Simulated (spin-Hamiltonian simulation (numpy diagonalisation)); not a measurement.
# A nitrogen-centred radical at 3.5, 9.5 and 24 GHz

Powder spectra of a nitrogen-centred radical, simulated with one spin Hamiltonian at three microwave frequencies and drawn against g in place of the field. Parameters: spin S = 1/2; g = 2.0059, 2.0046 and 2.0022 along x, y and z; A⊥(¹⁴N) = 17.3 MHz and A∥(¹⁴N) = 81.7 MHz. The lines are 0.2 mT wide (peak to peak).

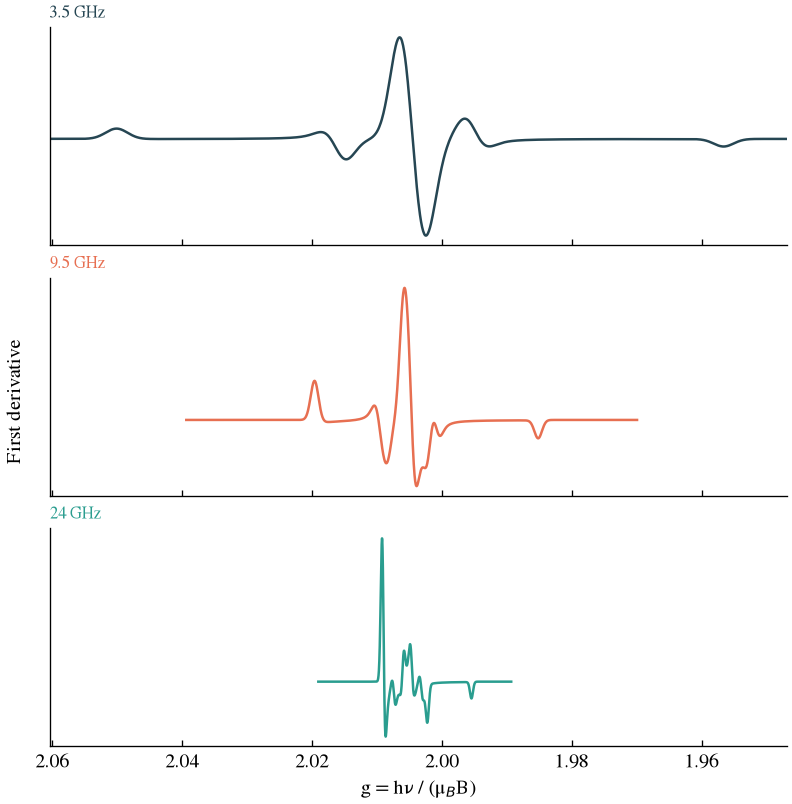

On this scale the two ends of the g tensor, 2.0059 and 2.0022, stay in place. In field they move apart in proportion to the frequency: 0.230 mT at 3.5 GHz and 1.58 mT at 24 GHz. The hyperfine splitting by ¹⁴N is about the same in field at each frequency, so on the g scale it shrinks as the frequency grows.
